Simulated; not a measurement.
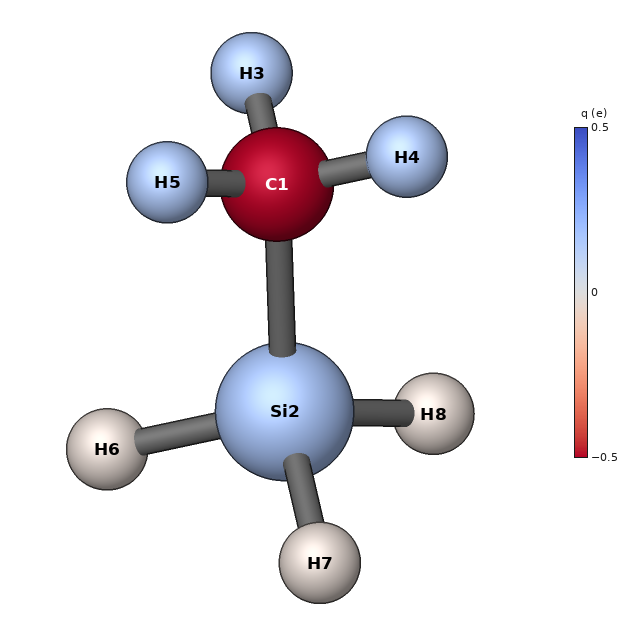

Atoms are coloured by their Mulliken charges. Computed geometry: PBE0-D4/def2-TZVP optimisation. No frequency run is at hand to confirm it as a minimum. Properties computed with RKS PBE0-D4/def2-TZVP.

**Which atom carries the highest charge (most positive or least negative)?**

Si2 (0.16 e).

**And the lowest?**

C1 (−0.50 e).

Give the Mulliken charges atom by atom.

```
atom  value (e)
  C1      −0.50
 Si2       0.16
  H3       0.14
  H4       0.14
  H5       0.14
  H6      −0.03
  H7      −0.03
  H8      −0.03
```

Mulliken values depend strongly on the basis set and can even reverse the polarity of a bond.

Cost: the PBE0-D4/def2-TZVP relaxation behind this (8 atoms in its input) took 15 s (wall time) on one NVIDIA H100 GPU, with 4 threads (processor not recorded). The GPU was shared with other jobs. The program was a development build.
